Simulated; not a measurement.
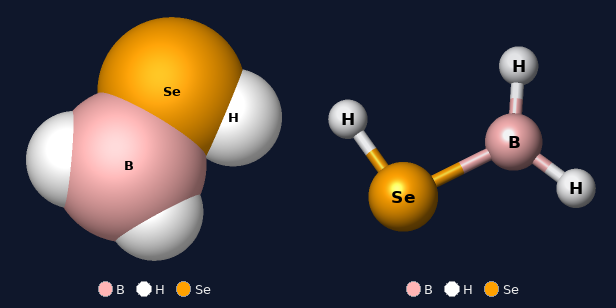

The same structure drawn twice, from different directions.

Count the atoms of each element.

Answer. BH₃Se, 5 atoms: 1 boron, 3 hydrogen and 1 selenium.

How many atoms are distinct by symmetry?

Answer. 5: 1 B, 1 H, 1 H, 1 Se, 1 H.

Give the symmetry (Schoenflies symbol).

Answer. Cs.

The parts below concern this one geometry. Atoms keep their numbers from picture to picture. Computed geometry: PBE0-D4/def2-TZVP optimisation.

**Geometry**

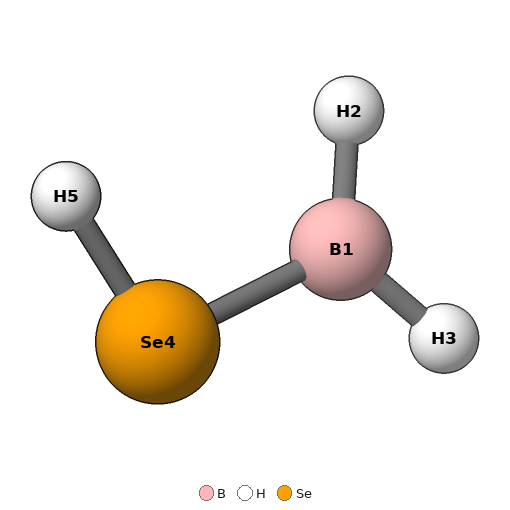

Give the bond lengths.

```csv
bond,length (Å)
B1–H2,1.189
B1–H3,1.191
B1–Se4,1.899
Se4–H5,1.470
```

**Dipole moment**

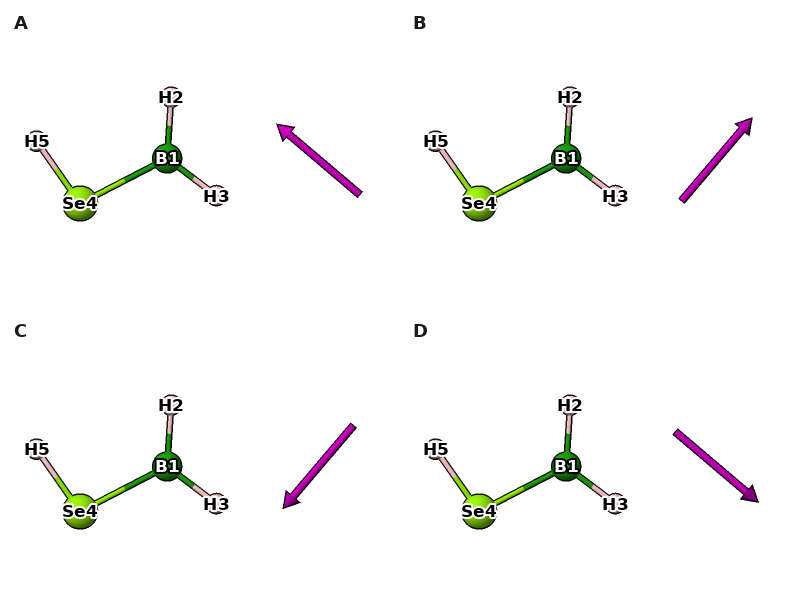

The same molecule four times, each with an arrow. Method: RKS PBE0-D4/def2-TZVP.

Which arrow points along the dipole moment, from the negative to the positive end?

Answer. A. The dipole moment is 0.70 D; it points from the side of H3 to the side of H5 (the outermost atoms at the two ends).

**Electronic properties**

Level of theory: RKS PBE0-D4/def2-TZVPP.

Estimate the LUMO energy (Kohn–Sham orbital).

Answer. −1.47 eV.

Give the HOMO energy (Kohn–Sham orbital) at this level.

Answer. −7.93 eV.

**Thermal motion**

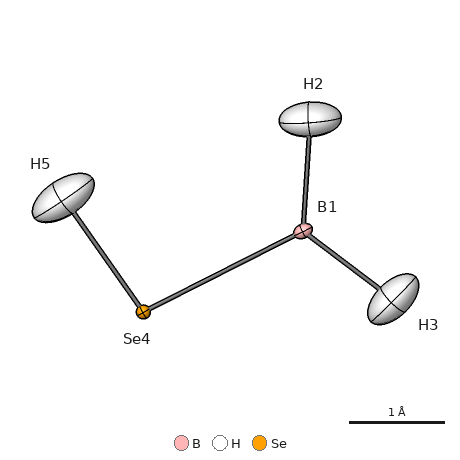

Displacement ellipsoids at the 50 % level, enlarged 1.5 times, from the internal vibrations of the free molecule (harmonic, no overall translation or rotation; no half-axis is drawn under 0.075 Å). Vibrations computed with RKS PBE0-D4/def2-TZVP. Temperature: 400 K.

Which atom has the largest mean-square displacement?

Answer. H5, with U_eq = 0.0166 Å².

Does H5 move more along its bond or across it?

Answer. Across it: the root-mean-square amplitude is 0.082 Å along the bond and up to 0.160 Å across, since bending and torsion are softer than stretching.

List U_eq and the three principal root-mean-square amplitudes for each kind of atom.

```tsv
atom	U_eq (Å²)	rms amplitudes (Å)
B1	0.00098	0.021, 0.021, 0.045
H2	0.0142	0.079, 0.128, 0.142
H3	0.0142	0.079, 0.124, 0.144
Se4	0.00002	0.002, 0.002, 0.007
H5	0.0166	0.082, 0.132, 0.160
```

**Charges**

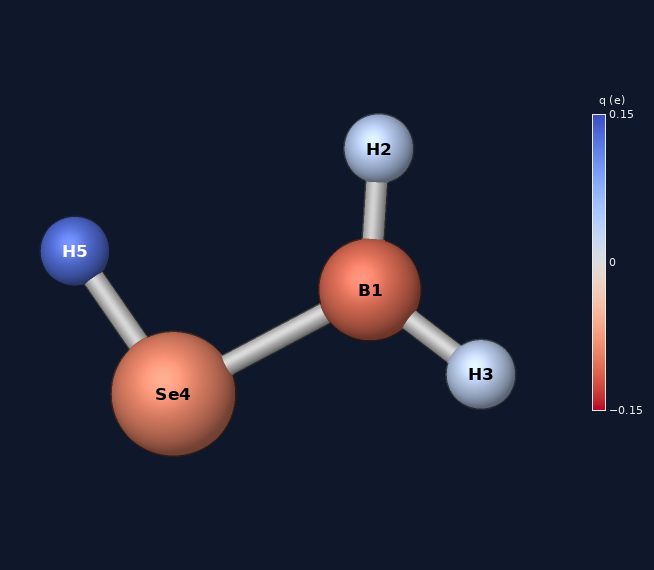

Atoms are coloured by their Mulliken charges. Level of theory: RKS PBE0-D4/def2-TZVP.

Give the Mulliken charges atom by atom.

```json
{"atom": "B1", "value (e)": "−0.10"}
{"atom": "H2", "value (e)": "0.03"}
{"atom": "H3", "value (e)": "0.03"}
{"atom": "Se4", "value (e)": "−0.09"}
{"atom": "H5", "value (e)": "0.13"}
```

Mulliken values depend strongly on the basis set and can even reverse the polarity of a bond.

Wall time of the runs with 5 atoms in the input: PBE0-D4/def2-TZVPP, 0.65 s; PBE0-D4/def2-TZVP relaxation, 3.7 s; PBE0-D4/def2-TZVP vibrational analysis, 16 s. They ran on 4 threads (processor not recorded). Each time covers all that its run computed. The program was a development build.
